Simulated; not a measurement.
# Li2TeH2O (built on the sites of a database entry of LiHO): following an unstable mode, part 2 of 3

Which phase does Li2TeH2O (built on the sites of a database entry of LiHO) fall into along its unstable mode, and how much energy does it gain?

DFT PBEsol, scalar-relativistic, plane waves, PAW.

So far, highest frequency on the path or at a solved wavevector (cm⁻¹): step 2 (phonons on a q mesh) 3565. Also lowest frequency on the path (cm⁻¹): step 2 -314.

The structure was built from a prototype and need not be the compound's stable phase.

**3. The mode frozen in, largest atomic shift 0 Å**

The mode followed lies at q = (-0.5, -0.5, 0) with frequency 314.1i cm⁻¹ and is 2-fold degenerate, the softest among the wavevectors solved. At small amplitude the distorted cell has space group no. 3 by a symmetry search on the positions. The undistorted cell that holds it gives the zero of energy on the same k mesh.

System of this step: Li2TeH2O (built on the sites of a database entry of LiHO). Symmetry: P4mm, No. 99, tetragonal system. The conventional cell has a = 4.245 Å, b = 4.245 Å, c = 4.281 Å, α = 90.00°, β = 90.00°, γ = 90.00°. Li has 2 O at 2.14 Å and 4 H at 2.25 to 2.48 Å and 2 Te at 2.81 Å nearest. Nearest to H lie 1 O at 0.98 Å. Nearest to H lie 1 Te at 1.69 Å. Nearest to O lie 1 H at 0.98 Å and 4 Li at 2.14 Å. Te has 2 H at 1.69 to 2.59 Å and 4 Li at 2.81 Å nearest. Farther neighbours and most contacts between anions are not listed.

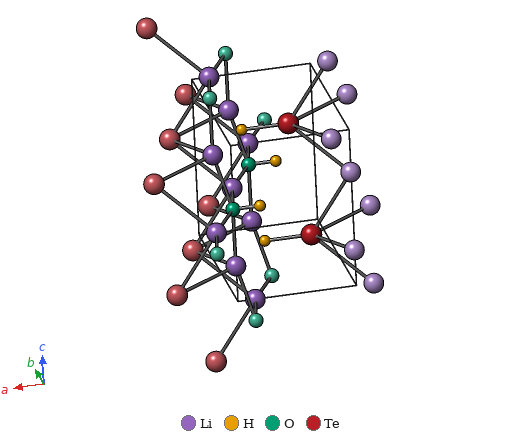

The cell of this step (lithium purple, hydrogen orange, oxygen teal, tellurium red). Some periodic images of atoms are drawn too.

input.yaml reads:

```yaml
crystal:
  lattice:
    - [0.0, 0.0, -4.2805578995]
    - [-4.244766006, -4.244766006, 0.0]
    - [-4.244766006, 4.244766006, 0.0]
  atoms:
    - { symbol: Li, position: [0.8535469649, 0.0, 0.0] }
    - { symbol: Li, position: [0.8535469649, 0.5, 0.5] }
    - { symbol: Li, position: [0.8535469649, 0.0, 0.5] }
    - { symbol: Li, position: [0.8535469649, 0.5, 0.0] }
    - { symbol: H, position: [0.5521208443, 0.75, 0.25] }
    - { symbol: H, position: [0.5521208443, 0.25, 0.75] }
    - { symbol: H, position: [0.676827517, 0.25, 0.25] }
    - { symbol: H, position: [0.676827517, 0.75, 0.75] }
    - { symbol: O, position: [0.7814136015, 0.75, 0.25] }
    - { symbol: O, position: [0.7814136015, 0.25, 0.75] }
    - { symbol: Te, position: [0.2825441074, 0.25, 0.25] }
    - { symbol: Te, position: [0.2825441074, 0.75, 0.75] }
kpoints:
  mp_grid: { grid: [8, 6, 6] }
hamiltonian:
  xc: pbesol
scf:
  occupations: { method: gaussian, width: 0.01 }
output:
  forces: true
  stress: true
  eigenvalues: true
```

Started as:

```
dft run input.yaml --threads 8 --pin off --max-ram 14336MiB --backend cpu --events-out ev --progress --plain --runs-dir out
```

Numbers of over 12 decimals in the logs are rounded to 6 here.

The program printed:

```text
[...]
Crystal: 12 atoms, lattice volume = 154.255 Å³
Basis set: ecut = 420 eV, 3019 PW (Γ), exchange–correlation on 60×90×90 points (8 copies of the dense FFT grid, shifted against one another)
Bands: 42, of which v1, the nominal top of the filled ones, is band 30 counted from 1 (29 counted from 0)
Symmetry: 16 space group operations
[...]
k-point 0: bands = [... 26 lower, 3.6117, 3.6117, 4.3705, 4.3705, 4.8060, 4.9853, 7.7806, 8.1825, ... 5 higher]
  k-point 1: bands = [... 26 lower, 3.3867, 3.6339, 4.0065, 4.2737, 4.8785, 5.0094, 8.1078, 8.5836, ... 5 higher]
  k-point 2: bands = [... 26 lower, 2.9527, 3.2738, 3.7081, 4.0591, 4.9845, 5.0420, 8.8971, 9.3519, ... 5 higher]
  k-point 49: bands = [... 26 lower, 2.6935, 2.6935, 4.6210, 4.6210, 8.0029, 8.0029, 9.2532, 9.2532, ... 5 higher]
[key lines of the parts left out:]
SCF converged after 8 iterations
Free energy (F): -15804.331816 eV
Fermi energy:    4.713657 eV
P = ⅓ Tr σ = 0.0001 GPa (0.001 kbar)
```

Run time: 1.4 s. Hardware: 8 threads of AMD EPYC 9R45, shared host; peak memory 0.76 GiB; 9.4 s of CPU time.

This step gave:

| Quantity | Value |
| --- | --- |
| pressure | 6.17e-5 GPa |
| gap on the k-mesh | 0.1850 eV |
| energy from the undistorted cell | 0 meV/atom |

The run ends at a pressure of 0.00 GPa, with forces up to 6.3e-4 eV/Å.

**4. The mode frozen in, largest atomic shift 0.32 Å**

The atoms are moved along the unstable eigenvector, the largest shift by 0.32 Å, with the cell fixed.

input.yaml reads:

```yaml
crystal:
  lattice:
    - [0.0, 0.0, -4.2805578995]
    - [-4.244766006, -4.244766006, 0.0]
    - [-4.244766006, 4.244766006, 0.0]
  atoms:
    - { symbol: Li, position: [0.8612557122, 0.0, 0.0] }
    - { symbol: Li, position: [0.8458382176, 0.5, 0.5] }
    - { symbol: Li, position: [0.8596625334, 0.0, 0.5] }
    - { symbol: Li, position: [0.8474313964, 0.5, 0.0] }
    - { symbol: H, position: [0.5521208443, 0.7453802437, 0.2505324023] }
    - { symbol: H, position: [0.5521208443, 0.2546197563, 0.7494675977] }
    - { symbol: H, position: [0.676827517, 0.1970438743, 0.2438970883] }
    - { symbol: H, position: [0.676827517, 0.8029561257, 0.7561029117] }
    - { symbol: O, position: [0.7814136015, 0.7464566568, 0.2504083515] }
    - { symbol: O, position: [0.7814136015, 0.2535433432, 0.7495916485] }
    - { symbol: Te, position: [0.2825441074, 0.2508852267, 0.2501020177] }
    - { symbol: Te, position: [0.2825441074, 0.7491147733, 0.7498979823] }
kpoints:
  mp_grid: { grid: [8, 6, 6] }
hamiltonian:
  xc: pbesol
scf:
  occupations: { method: gaussian, width: 0.01 }
output:
  forces: true
  stress: true
  eigenvalues: true
```

The program printed:

```text
[...]
Crystal: 12 atoms, lattice volume = 154.255 Å³
Basis set: ecut = 420 eV, 3019 PW (Γ), exchange–correlation on 60×90×90 points (8 copies of the dense FFT grid, shifted against one another)
Bands: 42, of which v1, the nominal top of the filled ones, is band 30 counted from 1 (29 counted from 0)
Symmetry: 2 space group operations
[...]
k-point 0: bands = [... 26 lower, 3.5989, 3.6090, 4.2660, 4.3772, 4.9832, 5.0445, 7.7546, 8.1751, ... 5 higher]
  k-point 1: bands = [... 26 lower, 3.3877, 3.6207, 4.0139, 4.1997, 5.0166, 5.0658, 8.0858, 8.5805, ... 5 higher]
  k-point 2: bands = [... 26 lower, 2.9590, 3.2797, 3.6971, 4.0208, 5.0721, 5.0973, 8.8832, 9.3570, ... 5 higher]
  k-point 99: bands = [... 26 lower, 2.6943, 2.6960, 4.5868, 4.6027, 7.6866, 7.7764, 8.8190, 9.0019, ... 5 higher]
[key lines of the parts left out:]
SCF converged after 8 iterations
Free energy (F): -15804.354811 eV
Fermi energy:    4.792964 eV
P = ⅓ Tr σ = -0.3395 GPa (-3.395 kbar)
```

It took 2.4 s on 8 threads; peak memory 0.94 GiB; 18 s of CPU time.

Numbers from this step:

| Item | Value |
| --- | --- |
| pressure | -0.3395 GPa |
| gap on the k-mesh | 0.3805 eV |
| energy from the undistorted cell | -1.916 meV/atom |

The energy, extrapolated to zero smearing, is -1.92 meV/atom against the undistorted cell.

The run ends at a pressure of -0.34 GPa, with forces up to 0.36 eV/Å.

**5. Energy along the mode, all amplitudes (two of the runs are shown above)**

An imaginary frequency means negative curvature, so the energy should fall and then rise again as anharmonic terms take over.

This step gave:

```yaml
depth_at_the_lowest_point_sampled: 1.916 meV/atom
largest_atomic_shift_at_that_point: 0.32 Å
```

Energy from the parent against largest atomic shift:

```
largest atomic shift (Å)  energy from the parent (meV/atom)
                   0.000                                  0
                   0.040                             -0.059
                   0.080                             -0.231
                   0.140                             -0.657
                   0.220                              -1.36
                   0.320                              -1.92
                   0.450                             -0.742
                   0.600                               5.48
```

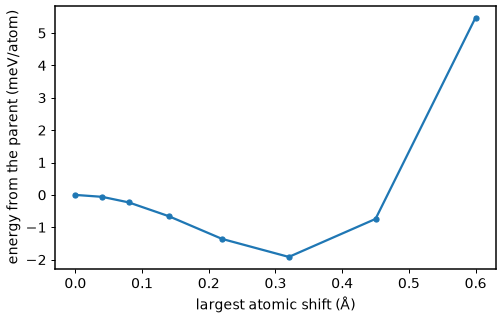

Energy from the parent, plotted against largest atomic shift.

Displacement at unit largest shift by atom:

```
atom   x (Å)   y (Å)   z (Å)   size
 Li1   0.000   0.000  -0.103  0.103
 Li2   0.000   0.000   0.103  0.103
 Li3   0.000   0.000  -0.082  0.082
 Li4   0.000   0.000   0.082  0.082
  H5   0.054   0.068   0.000  0.087
  H6  -0.054  -0.068   0.000  0.087
  H7   0.783   0.622   0.000  1.000
  H8  -0.783  -0.622   0.000  1.000
  O9   0.042   0.052   0.000  0.067
 O10  -0.042  -0.052   0.000  0.067
Te11  -0.013  -0.010   0.000  0.016
Te12   0.013   0.010   0.000  0.016
```

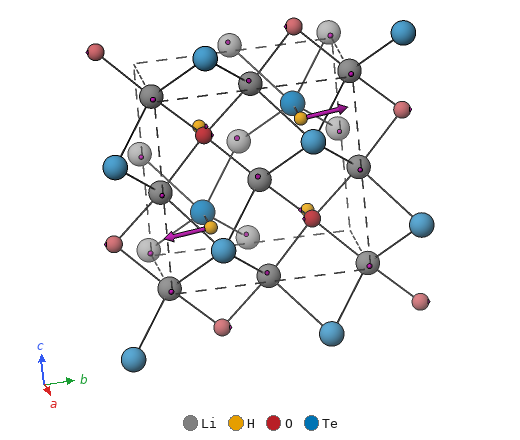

Displacement at unit largest shift as arrows, the longest 1.000 Å. Some periodic images of atoms are drawn too.

The lowest of the steps tried is at 0.32 Å, 1.92 meV/atom below the parent; the bottom of the well need not coincide with a step.

(Part 2 of 3 ends here.)

[Logs are printed without paths, hosts, clocks, repeated set-up lines and the standing remarks that a program may print on its own settings, such as how far it seeks lower states.]

[Hosts, paths, dates, database ids (printed as entryN), source tags and the programs' standing remarks are cut or masked in the printed files.]
